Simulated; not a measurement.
## Geometry relaxation, with input and output: SiHF$_{2}$

The run: geometry relaxation of SiHF$_{2}$, multiplicity 2. Method and program: PBE0/def2-SVP, UKS.

Figures and captions count atoms from 1; the log counts them from 0 in places.

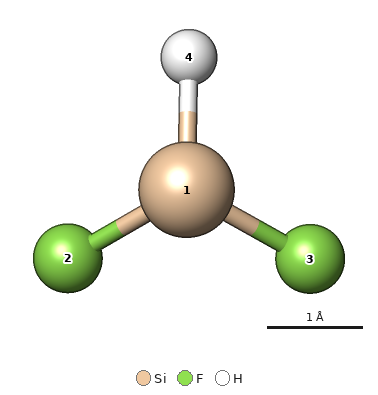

*The input geometry (ball-and-stick view, seen on its broad side; atoms are numbered from 1 in the order of the input).*

### Input
```yaml
crystal:
  periodic: [false, false, false]
  atoms:
    - {symbol: Si, position_ang: [0.329300, -0.775200, 0.180600]}
    - {symbol: F, position_ang: [1.916300, -0.678300, 0.226700]}
    - {symbol: F, position_ang: [-0.035400, -1.783900, -0.994000]}
    - {symbol: H, position_ang: [-0.118100, -1.385700, 1.449000]}
basis:
  gaussian:
    orbitals: def2-SVP
magnetization:
  spin_polarized: true
  initial_magnetization: 1
hamiltonian:
  xc: {name: PBE0}
relax: {}
```

Machine: 1 thread of Arm Neoverse V1, 24 GiB of memory available, shared host.

Command:
```bash
dft run run.yaml --threads 1 --pin off --max-ram 3480MiB --events-out events.jsonl --progress --plain --runs-dir runs
```

### Log
```
The last accepted step is kept in runs//last_step.txt (removed where the run ends without a failure and the disk answers)
Functional definition: PBE0
  name "PBE0"
  parameter a = 0.25
  parameter kappa = 0.804
  parameter beta = 0.06672455060314922
  exchange = (1 - a)*pbe_x(kappa = kappa, mu = beta*pi^2/3) + a*exact_x
  correlation = pbe_c(beta = beta)
501 factors; integrals over basis functions are off by at most 4.8e-4 eV
mean field evaluation 1: about -13311.4093 eV, gradient 2.7e1 eV
mean field evaluation 2: about -13308.5664 eV, gradient 4.1e1 eV
mean field evaluation 4: about -13313.6590 eV, gradient 2.4e-1 eV
mean field evaluation 8: about -13313.6637 eV, gradient 6.6e-3 eV
mean field -13313.66374469 eV, -489.2681182921 hartree, gradient 2.5e-5 eV, S^2 0.751668; 0 other end points of the search recorded, 0 dependent functions left out
the calculation of the forces begins
reference -13313.66376466 eV, -489.2681190259 hartree; 17, 16 occupied and 34, 35 virtual orbitals, 501 factors
relax step   1: F+E_penalty+E_count = -13313.66374469 eV  Δ(F+E_penalty+E_count) = +0.000e0 eV  max|allowed force component| = 1.059e0 eV/Å  Δτ_max = 0.0000 Å  (25 SCF iters, accepted)
these checks for a lower state are left out or cut short: starts, cluster_reference, orbital_swaps, neighbouring_geometries, increment
501 factors; integrals over basis functions are off by at most 4.8e-4 eV
mean field evaluation 16: about -13313.6808 eV, gradient 9.8e-1 eV
mean field -13313.68843997 eV, -489.2690258269 hartree, gradient 6.6e-5 eV, S^2 0.751734; 0 other end points of the search recorded, 0 dependent functions left out
the calculation of the forces begins
reference -13313.68845995 eV, -489.2690265609 hartree; 17, 16 occupied and 34, 35 virtual orbitals, 501 factors
relax step   2: F+E_penalty+E_count = -13313.68843997 eV  Δ(F+E_penalty+E_count) = -2.470e-2 eV  max|allowed force component| = 5.744e-1 eV/Å  Δτ_max = 0.0219 Å  (26 SCF iters, accepted)
these checks for a lower state are left out or cut short: starts, cluster_reference, orbital_swaps, neighbouring_geometries, increment
501 factors; integrals over basis functions are off by at most 5.0e-4 eV
mean field -13313.67131539 eV, -489.2683965101 hartree, gradient 8.4e-5 eV, S^2 0.752188; 0 other end points of the search recorded, 0 dependent functions left out
the calculation of the forces begins
reference -13313.67133485 eV, -489.2683972252 hartree; 17, 16 occupied and 34, 35 virtual orbitals, 501 factors
relax step   3: F+E_penalty+E_count = -13313.67131539 eV  Δ(F+E_penalty+E_count) = +1.712e-2 eV  max|allowed force component| = 8.163e-1 eV/Å  Δτ_max = 0.0554 Å  (26 SCF iters, rejected (line search))
these checks for a lower state are left out or cut short: starts, cluster_reference, orbital_swaps, neighbouring_geometries, increment
501 factors; integrals over basis functions are off by at most 4.9e-4 eV
mean field -13313.69776152 eV, -489.2693683872 hartree, gradient 7.2e-5 eV, S^2 0.751825; 0 other end points of the search recorded, 0 dependent functions left out
the calculation of the forces begins
reference -13313.69778135 eV, -489.2693691162 hartree; 17, 16 occupied and 34, 35 virtual orbitals, 501 factors
relax step   4: F+E_penalty+E_count = -13313.69776152 eV  Δ(F+E_penalty+E_count) = -9.322e-3 eV  max|allowed force component| = 2.867e-2 eV/Å  Δτ_max = 0.0106 Å  (26 SCF iters, accepted)
these checks for a lower state are left out or cut short: starts, cluster_reference, orbital_swaps, neighbouring_geometries, increment
501 factors; integrals over basis functions are off by at most 4.9e-4 eV
mean field evaluation 32: about -13313.6978 eV, gradient 1.4e-1 eV
mean field -13313.69791978 eV, -489.2693742035 hartree, gradient 1.4e-5 eV, S^2 0.751813; 0 other end points of the search recorded, 0 dependent functions left out
the calculation of the forces begins
reference -13313.69793961 eV, -489.2693749321 hartree; 17, 16 occupied and 34, 35 virtual orbitals, 501 factors
relax step   5: F+E_penalty+E_count = -13313.69791978 eV  Δ(F+E_penalty+E_count) = -1.583e-4 eV  max|allowed force component| = 1.048e-2 eV/Å  Δτ_max = 0.0031 Å  (23 SCF iters, accepted)
these checks for a lower state are left out or cut short: starts, cluster_reference, orbital_swaps, neighbouring_geometries, increment
501 factors; integrals over basis functions are off by at most 4.9e-4 eV
mean field -13313.69759401 eV, -489.2693622315 hartree, gradient 7.0e-5 eV, S^2 0.751815; 0 other end points of the search recorded, 0 dependent functions left out
the calculation of the forces begins
reference -13313.69761383 eV, -489.2693629600 hartree; 17, 16 occupied and 34, 35 virtual orbitals, 501 factors
relax step   6: F+E_penalty+E_count = -13313.69759401 eV  Δ(F+E_penalty+E_count) = +3.258e-4 eV  max|allowed force component| = 9.893e-2 eV/Å  Δτ_max = 0.0054 Å  (26 SCF iters, rejected (line search))
these checks for a lower state are left out or cut short: starts, cluster_reference, orbital_swaps, neighbouring_geometries, increment
501 factors; integrals over basis functions are off by at most 4.9e-4 eV
mean field -13313.69793950 eV, -489.2693749282 hartree, gradient 5.2e-5 eV, S^2 0.751812; 0 other end points of the search recorded, 0 dependent functions left out
the calculation of the forces begins
reference -13313.69795933 eV, -489.2693756567 hartree; 17, 16 occupied and 34, 35 virtual orbitals, 501 factors
relax step   7: F+E_penalty+E_count = -13313.69793950 eV  Δ(F+E_penalty+E_count) = -1.972e-5 eV  max|allowed force component| = 4.314e-3 eV/Å  Δτ_max = 0.0016 Å  (20 SCF iters, accepted)
```

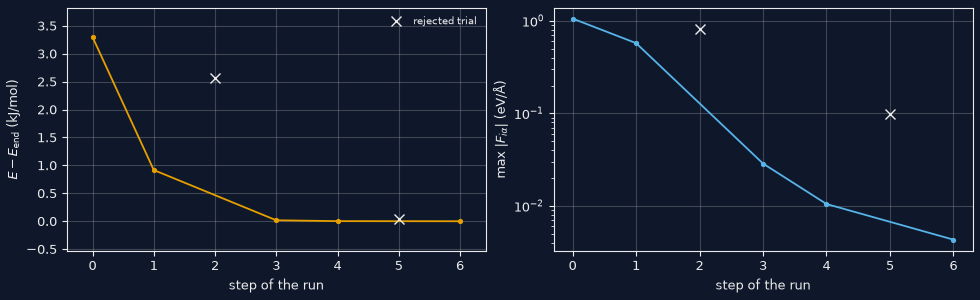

*Progress of the relaxation, step by step (the first geometry is step 0 here and step 1 in the log).*

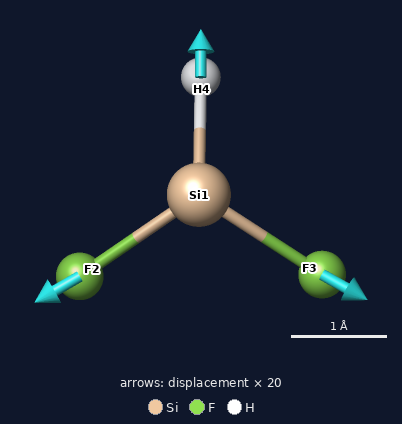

*The starting structure with the displacements as teal arrows, magnified 20 times (ball-and-stick view, seen at a tilt). The two geometries are laid on each other by the best rigid fit.*

Over 6 geometry steps the energy falls by 3.30 kJ/mol. Largest force component: 1.1 eV/Å at the start, 0.0043 eV/Å at the end. The line search rejected the trial steps at points 2, 5 (counted from 0) and went back. The largest moves after the best rigid fit, 0.028 Å, are those of F2 and F3. By element the largest moves are F 0.028 Å, H 0.026 Å, Si 0.003 Å. Among the contacts that change: Si1–F2 1.591 → 1.618 Å, Si1–H4 1.477 → 1.501 Å. (Atoms are counted from 1 in the order of the input.)

```
501 factors; integrals over basis functions are off by at most 4.9e-4 eV
mean field -13313.69793950 eV, -489.2693749282 hartree, gradient 5.2e-5 eV, S^2 0.751812; 1 other end points of the search recorded, 0 dependent functions left out
the calculation of the forces begins
reference -13313.69795933 eV, -489.2693756567 hartree; 17, 16 occupied and 34, 35 virtual orbitals, 501 factors
Total energy: -13313.69795933 eV, -489.2693756567 hartree
Atom 0 at     0.327684    -0.773506     0.181670 Å, force    -0.002593     0.004314     0.000235 eV/Å
Atom 1 at     1.941842    -0.667539     0.226381 Å, force     0.001032    -0.001381     0.000395 eV/Å
Atom 2 at    -0.046589    -1.793940    -1.017233 Å, force     0.000452    -0.001709     0.000032 eV/Å
Atom 3 at    -0.130836    -1.388116     1.471483 Å, force     0.001110    -0.001225    -0.000663 eV/Å
Dipole moment:    -0.214112     0.157874     0.199352 e Å
```

### Trajectory as extended XYZ (Å, eV, eV/Å), 7 frames, from step=1 to step=7
```
4
Properties=species:S:1:pos:R:3:forces:R:3 step=1 energy=-13313.66374
Si    0.3293   -0.7752    0.1806   -0.6176   0.6613   0.3870
F     1.9163   -0.6783    0.2267    1.0586   0.1183   0.0337
F    -0.0354   -1.7839   -0.9940   -0.2808  -0.6399  -0.8032
H    -0.1181   -1.3857    1.4490   -0.1603  -0.1397   0.3825
4
Properties=species:S:1:pos:R:3:forces:R:3 step=2 energy=-13313.68844
Si    0.3315   -0.7803    0.1817   -0.4095   0.4051   0.2870
F     1.9298   -0.6709    0.2223    0.5744   0.0325   0.0341
F    -0.0394   -1.7864   -1.0093   -0.1429  -0.3736  -0.4142
H    -0.1298   -1.3856    1.4675   -0.0221  -0.0640   0.0931
4
Properties=species:S:1:pos:R:3:forces:R:3 step=3 energy=-13313.67131 accepted=F
Si    0.3098   -0.7304    0.1712    0.3444  -0.8163   0.1888
F     1.9336   -0.6879    0.2272   -0.1873   0.2256  -0.0265
F    -0.0323   -1.8015   -1.0024   -0.0984   0.2759   0.0290
H    -0.1190   -1.4033    1.4663   -0.0587   0.3148  -0.1913
4
Properties=species:S:1:pos:R:3:forces:R:3 step=4 energy=-13313.69776
Si    0.3265   -0.7730    0.1831   -0.0091  -0.0014   0.0158
F     1.9403   -0.6695    0.2224    0.0266   0.0132   0.0211
F    -0.0421   -1.7925   -1.0174   -0.0287  -0.0181  -0.0134
H    -0.1325   -1.3882    1.4743    0.0111   0.0063  -0.0235
4
Properties=species:S:1:pos:R:3:forces:R:3 step=5 energy=-13313.69792
Si    0.3271   -0.7734    0.1825    0.0058   0.0013  -0.0105
F     1.9414   -0.6682    0.2250    0.0006   0.0033   0.0081
F    -0.0451   -1.7935   -1.0174   -0.0082  -0.0017   0.0026
H    -0.1314   -1.3880    1.4722    0.0018  -0.0030  -0.0003
4
Properties=species:S:1:pos:R:3:forces:R:3 step=6 energy=-13313.69759 accepted=F
Si    0.3294   -0.7728    0.1783   -0.0769   0.0265   0.0989
F     1.9412   -0.6667    0.2302    0.0746  -0.0020  -0.0212
F    -0.0498   -1.7946   -1.0150    0.0043  -0.0418  -0.0652
H    -0.1287   -1.3889    1.4688   -0.0020   0.0173  -0.0125
4
Properties=species:S:1:pos:R:3:forces:R:3 step=7 energy=-13313.69794
Si    0.3277   -0.7735    0.1817   -0.0026   0.0043   0.0002
F     1.9418   -0.6675    0.2264    0.0010  -0.0014   0.0004
F    -0.0466   -1.7939   -1.0172    0.0005  -0.0017   0.0000
H    -0.1308   -1.3881    1.4715    0.0011  -0.0012  -0.0007
```

### Summary

| quantity | value |
| --- | --- |
| outcome | converged |
| total energy | −489.269376 hartree |
| basis functions | 51 |
| largest force | 0.005 eV/Å |
| ⟨S²⟩ | 0.752 |
| SCF solution under orbital rotations | stable |
| dipole moment | 1.60 D |
| wall time | 14 s |
| peak memory | 0.12 GiB |
